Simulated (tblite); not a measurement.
## Geometry relaxation of C2H9ClP2Si2

System: C2H9ClP2Si2, SMILES P[Si@@H]1CC[Si@H](Cl)P1.
Method: GFN2-xTB geometry optimisation, gas phase (tblite 0.8.0).

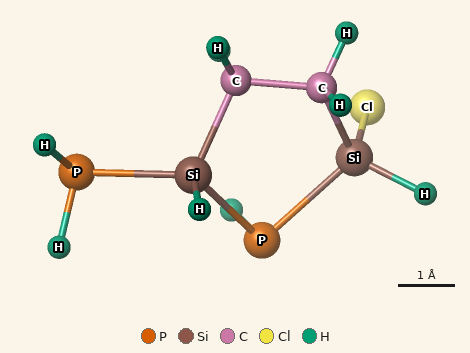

Fig. 1: The input geometry (ball-and-stick view, seen at a tilt). Bond lengths as drawn: Cl–Si 2.06 Å, C–C 1.54 Å, C–H 1.09 to 1.11 Å, C–Si 1.86 to 1.87 Å, H–P 1.40 to 1.41 Å, H–Si 1.49 Å and P–Si 2.20 to 2.24 Å.

**Input file**
```
{"job": {"xc": "GFN2-xTB", "basis": "xTB", "kind": "relax"}, "charge": 0, "multiplicity": 1}
P      2.791300    -0.386500    -1.265400
Si     1.160300     0.138100     0.120500
C     -0.175600    -1.166700     0.140900
C     -1.477000    -0.566400     0.716800
Si    -1.850800     1.104000    -0.015400
Cl    -2.915700     0.860900    -1.757000
P      0.134900     1.984700    -0.562400
H      3.440000    -1.342000    -0.455000
H      3.669100     0.668700    -0.932400
H      1.678000     0.359200     1.503500
H     -0.372800    -1.507700    -0.890100
H      0.117500    -2.044100     0.718800
H     -1.370100    -0.451900     1.820700
H     -2.305600    -1.268400     0.567000
H     -2.611600     1.990800     0.902700
H      0.080600     1.636100    -1.916000
```

The first line tells a small driver script what to run in tblite; the rest is the geometry in Å.

Launched with:
```bash
OMP_NUM_THREADS=1 python <driver script> task.json out
```

**The program's output**
```
step      E/eV     max force
  0    -597.23031    1.480
  1    -597.32832    0.665
  2    -597.35649    0.376
  3    -597.36771    0.297
  4    -597.37822    0.234
  5    -597.38279    0.161
  6    -597.38517    0.114
  7    -597.38691    0.119
  8    -597.38852    0.109
  9    -597.38991    0.106
 10    -597.39110    0.078
 11    -597.39214    0.082
 12    -597.39311    0.084
 13    -597.39401    0.079
 14    -597.39489    0.078
 15    -597.39573    0.081
 16    -597.39650    0.071
 17    -597.39705    0.063
 18    -597.39738    0.036
 19    -597.39759    0.034
 20    -597.39780    0.034
 21    -597.39807    0.052
 22    -597.39837    0.050
 23    -597.39860    0.034
 24    -597.39874    0.024
 25    -597.39886    0.024
 26    -597.39899    0.030
 27    -597.39915    0.035
 28    -597.39933    0.035
 29    -597.39950    0.034
 30    -597.39965    0.032
 31    -597.39980    0.027
 32    -597.39995    0.032
 33    -597.40009    0.030
 34    -597.40024    0.031
 35    -597.40041    0.035
 36    -597.40062    0.038
 37    -597.40082    0.033
 38    -597.40097    0.032
 39    -597.40110    0.032
 40    -597.40125    0.034
 41    -597.40141    0.039
 42    -597.40153    0.028
 43    -597.40161    0.021
 44    -597.40166    0.020
 45    -597.40173    0.025
 46    -597.40181    0.025
 47    -597.40190    0.026
 48    -597.40197    0.023
 49    -597.40204    0.025
 50    -597.40212    0.036
 51    -597.40225    0.040
 52    -597.40242    0.041
 53    -597.40257    0.035
 54    -597.40269    0.025
 55    -597.40278    0.024
 56    -597.40289    0.037
 57    -597.40301    0.040
 58    -597.40313    0.031
 59    -597.40325    0.035
 60    -597.40340    0.034
 61    -597.40361    0.052
 62    -597.40386    0.057
 63    -597.40407    0.037
 64    -597.40420    0.028
 65    -597.40430    0.028
 66    -597.40441    0.032
 67    -597.40454    0.034
 68    -597.40466    0.022
 69    -597.40474    0.021
 70    -597.40482    0.024
 71    -597.40493    0.033
 72    -597.40509    0.033
 73    -597.40529    0.044
 74    -597.40548    0.030
 75    -597.40566    0.033
 76    -597.40583    0.024
 77    -597.40592    0.022
 78    -597.40600    0.022
 79    -597.40607    0.027
 80    -597.40616    0.025
 81    -597.40625    0.021
 82    -597.40632    0.021
 83    -597.40637    0.017
 84    -597.40640    0.014
 85    -597.40644    0.014
 86    -597.40648    0.014
 87    -597.40651    0.013
 88    -597.40652    0.012
 89    -597.40653    0.010
 90    -597.40654    0.010
 91    -597.40656    0.008
 92    -597.40657    0.007
 93    -597.40658    0.009
 94    -597.40659    0.009
 95    -597.40660    0.010
 96    -597.40661    0.007
 97    -597.40661    0.009
 98    -597.40662    0.010
 99    -597.40663    0.009
100    -597.40663    0.009
101    -597.40664    0.009
102    -597.40665    0.008
103    -597.40665    0.009
104    -597.40666    0.011
105    -597.40668    0.009
106    -597.40668    0.008
107    -597.40669    0.009
108    -597.40670    0.009
109    -597.40671    0.008
110    -597.40671    0.009
111    -597.40672    0.008
112    -597.40673    0.010
113    -597.40674    0.013
114    -597.40676    0.011
115    -597.40677    0.006
116    -597.40677    0.006
117    -597.40678    0.007
118    -597.40679    0.009
119    -597.40680    0.009
120    -597.40681    0.007
121    -597.40681    0.006
122    -597.40681    0.006
123    -597.40682    0.005
124    -597.40682    0.006
125    -597.40682    0.006
126    -597.40683    0.005
127    -597.40683    0.005
128    -597.40683    0.005
129    -597.40684    0.005
130    -597.40684    0.003
131    -597.40684    0.003
132    -597.40684    0.003
```

**Trajectory as extended XYZ (Å, eV, eV/Å), 7 of the 12 frames kept, from step=0 to step=132**
```
16
Properties=species:S:1:pos:R:3:forces:R:3 step=0 energy=-597.23031
P     2.7913   -0.3865   -1.2654    0.9900  -0.2310  -0.3660
Si    1.1603    0.1381    0.1205    0.7700   0.5110   0.6870
C    -0.1756   -1.1667    0.1409   -1.0070  -0.5590  -0.0130
C    -1.4770   -0.5664    0.7168    0.3540  -1.1110   0.9120
Si   -1.8508    1.1040   -0.0154   -0.6310   1.0590  -0.7430
Cl   -2.9157    0.8609   -1.7570    0.1140   0.0490   0.4180
P     0.1349    1.9847   -0.5624   -0.0930   0.4980  -0.2520
H     3.4400   -1.3420   -0.4550   -0.2620   0.4910  -0.1860
H     3.6691    0.6687   -0.9324   -0.4180  -0.4800   0.0230
H     1.6780    0.3592    1.5035   -0.2270   0.0280  -0.1830
H    -0.3728   -1.5077   -0.8901    0.0660   0.0560   0.3040
H     0.1175   -2.0441    0.7188   -0.0570  -0.0310  -0.0450
H    -1.3701   -0.4519    1.8207    0.0140  -0.1130  -0.6440
H    -2.3056   -1.2684    0.5670    0.1210   0.0780   0.0370
H    -2.6116    1.9908    0.9027    0.2280  -0.2680  -0.2730
H     0.0806    1.6361   -1.9160    0.0380   0.0260   0.3250
16
Properties=species:S:1:pos:R:3:forces:R:3 step=24 energy=-597.39874
P     2.8079   -0.4381   -1.3135    0.0220  -0.0100   0.0010
Si    1.1850    0.1507    0.1236    0.0050   0.0030   0.0010
C    -0.1840   -1.1914    0.1480    0.0040   0.0000   0.0060
C    -1.4685   -0.5937    0.7145    0.0040  -0.0160   0.0080
Si   -1.8602    1.1083   -0.0775   -0.0020  -0.0120  -0.0010
Cl   -2.9992    0.8632   -1.7238    0.0080  -0.0030  -0.0110
P     0.1353    2.0358   -0.5200    0.0160   0.0160   0.0060
H     3.4249   -1.2982   -0.4251   -0.0110  -0.0070   0.0060
H     3.6294    0.6133   -0.9544   -0.0080   0.0060  -0.0220
H     1.6412    0.3994    1.5066   -0.0040  -0.0070  -0.0140
H    -0.3589   -1.5419   -0.8726   -0.0070   0.0110   0.0070
H     0.1165   -2.0632    0.7304    0.0030   0.0060   0.0080
H    -1.3451   -0.4485    1.7887   -0.0010   0.0130   0.0060
H    -2.2993   -1.2890    0.5878   -0.0100   0.0020  -0.0210
H    -2.5852    1.9722    0.8529   -0.0050  -0.0080   0.0020
H     0.1526    1.7300   -1.8686   -0.0140   0.0040   0.0170
16
Properties=species:S:1:pos:R:3:forces:R:3 step=48 energy=-597.40197
P     2.7889   -0.4933   -1.3206   -0.0090   0.0040  -0.0030
Si    1.1885    0.1548    0.1198   -0.0010   0.0010   0.0090
C    -0.1799   -1.1887    0.1606   -0.0060   0.0020   0.0100
C    -1.4717   -0.5962    0.7153   -0.0060  -0.0040   0.0020
Si   -1.8625    1.1050   -0.0771    0.0130   0.0100  -0.0010
Cl   -2.9413    0.8573   -1.7639    0.0010  -0.0070  -0.0040
P     0.1347    2.0584   -0.4652   -0.0010  -0.0180   0.0020
H     3.4295   -1.2854   -0.3858    0.0030   0.0090  -0.0100
H     3.6053    0.5901   -1.0572   -0.0060  -0.0030   0.0000
H     1.6709    0.3977    1.4942   -0.0010  -0.0060   0.0050
H    -0.3489   -1.5535   -0.8562   -0.0050   0.0040   0.0140
H     0.1244   -2.0494    0.7574    0.0080  -0.0040  -0.0100
H    -1.3630   -0.4563    1.7919    0.0030   0.0220  -0.0060
H    -2.3010   -1.2905    0.5738    0.0010  -0.0090  -0.0110
H    -2.6321    1.9499    0.8347    0.0010  -0.0020  -0.0020
H     0.1506    1.8091   -1.8247    0.0060   0.0010   0.0050
16
Properties=species:S:1:pos:R:3:forces:R:3 step=72 energy=-597.40509
P     2.7130   -0.5089   -1.3596   -0.0120   0.0040   0.0040
Si    1.1947    0.1323    0.1707    0.0080  -0.0050  -0.0200
C    -0.1873   -1.1955    0.2033   -0.0160   0.0020   0.0040
C    -1.4850   -0.5896    0.7271   -0.0140   0.0130   0.0020
Si   -1.8541    1.0967   -0.1056   -0.0180  -0.0140   0.0060
Cl   -2.8245    0.8070   -1.8520    0.0140   0.0050   0.0090
P     0.1581    2.0594   -0.3621    0.0090   0.0250   0.0200
H     3.4607   -1.2319   -0.4507    0.0170  -0.0080   0.0000
H     3.5022    0.6154   -1.2133    0.0010   0.0130   0.0130
H     1.7153    0.3356    1.5367    0.0100  -0.0010  -0.0020
H    -0.3411   -1.5637   -0.8146   -0.0070  -0.0190   0.0090
H     0.1009   -2.0538    0.8111   -0.0020  -0.0090  -0.0080
H    -1.3926   -0.4251    1.8019   -0.0020   0.0020  -0.0030
H    -2.3148   -1.2835    0.5846    0.0090  -0.0040   0.0050
H    -2.6938    1.9368    0.7482    0.0130  -0.0040  -0.0150
H     0.2407    1.8778   -1.7287   -0.0090   0.0000  -0.0210
16
Properties=species:S:1:pos:R:3:forces:R:3 step=84 energy=-597.40640
P     2.6985   -0.4962   -1.3811   -0.0010  -0.0040  -0.0120
Si    1.1932    0.1103    0.1744   -0.0070  -0.0020   0.0000
C    -0.2001   -1.2077    0.2212    0.0040   0.0010  -0.0030
C    -1.4941   -0.5857    0.7370    0.0060   0.0010   0.0050
Si   -1.8463    1.0942   -0.1150    0.0020  -0.0100  -0.0030
Cl   -2.7594    0.7858   -1.8883    0.0000   0.0020   0.0010
P     0.1725    2.0565   -0.3243   -0.0090  -0.0030   0.0030
H     3.4845   -1.2072   -0.4945    0.0010   0.0030   0.0040
H     3.4576    0.6498   -1.2382    0.0050   0.0000   0.0070
H     1.7363    0.2926    1.5354    0.0000   0.0020  -0.0080
H    -0.3598   -1.5934   -0.7890    0.0050   0.0000  -0.0030
H     0.0843   -2.0585    0.8415   -0.0090   0.0000  -0.0030
H    -1.4012   -0.4104    1.8096    0.0000   0.0110   0.0080
H    -2.3271   -1.2772    0.6024    0.0000   0.0080  -0.0020
H    -2.7096    1.9451    0.7019   -0.0010  -0.0070   0.0000
H     0.2630    1.9107   -1.6961    0.0040  -0.0020   0.0060
16
Properties=species:S:1:pos:R:3:forces:R:3 step=108 energy=-597.40670
P     2.6967   -0.4925   -1.3891   -0.0010   0.0020   0.0020
Si    1.1920    0.1054    0.1717    0.0050   0.0000   0.0010
C    -0.2035   -1.2097    0.2228    0.0020   0.0000  -0.0020
C    -1.4927   -0.5816    0.7424    0.0010  -0.0010   0.0000
Si   -1.8480    1.0902   -0.1222   -0.0050  -0.0020   0.0010
Cl   -2.7437    0.7776   -1.9036    0.0030  -0.0040   0.0030
P     0.1706    2.0562   -0.3096    0.0040  -0.0010   0.0080
H     3.4825   -1.2063   -0.5042   -0.0030  -0.0020  -0.0010
H     3.4545    0.6533   -1.2361    0.0010   0.0000  -0.0010
H     1.7451    0.2787    1.5296   -0.0030   0.0050  -0.0010
H    -0.3672   -1.5960   -0.7865   -0.0010  -0.0020  -0.0030
H     0.0789   -2.0608    0.8435   -0.0010  -0.0010  -0.0010
H    -1.3912   -0.3941    1.8124   -0.0020   0.0020   0.0000
H    -2.3280   -1.2725    0.6211   -0.0010   0.0000   0.0000
H    -2.7255    1.9343    0.6865    0.0020   0.0020  -0.0020
H     0.2718    1.9267   -1.6818   -0.0010   0.0010  -0.0040
16
Properties=species:S:1:pos:R:3:forces:R:3 step=132 energy=-597.40684
P     2.6923   -0.4867   -1.3946   -0.0010   0.0010   0.0000
Si    1.1916    0.1075    0.1710    0.0000   0.0010  -0.0010
C    -0.2039   -1.2077    0.2211   -0.0010  -0.0010   0.0000
C    -1.4901   -0.5795    0.7482    0.0000   0.0010  -0.0010
Si   -1.8490    1.0875   -0.1234    0.0000  -0.0010   0.0010
Cl   -2.7267    0.7550   -1.9099   -0.0020   0.0010  -0.0020
P     0.1680    2.0598   -0.2991   -0.0010   0.0010   0.0000
H     3.4677   -1.2207   -0.5171   -0.0010   0.0000  -0.0010
H     3.4626    0.6485   -1.2261    0.0010  -0.0010   0.0010
H     1.7452    0.2796    1.5286    0.0020   0.0000   0.0020
H    -0.3724   -1.5888   -0.7894    0.0000  -0.0020   0.0000
H     0.0796   -2.0623    0.8364    0.0000   0.0010   0.0030
H    -1.3818   -0.3875    1.8169   -0.0010  -0.0010  -0.0020
H    -2.3261   -1.2710    0.6346    0.0020   0.0010   0.0000
H    -2.7369    1.9327    0.6723    0.0000   0.0000  -0.0010
H     0.2723    1.9427   -1.6724   -0.0010   0.0000   0.0020
```

**Results in brief**

| quantity | value |
| --- | --- |
| outcome | converged |
| total energy | −597.4068 eV |
| hardware | 1 CPU thread, shared host |
| wall time | 3.9 s |
| peak memory | 0.18 GiB |

Hardware: one thread of AMD EPYC. The machine was shared with other jobs.
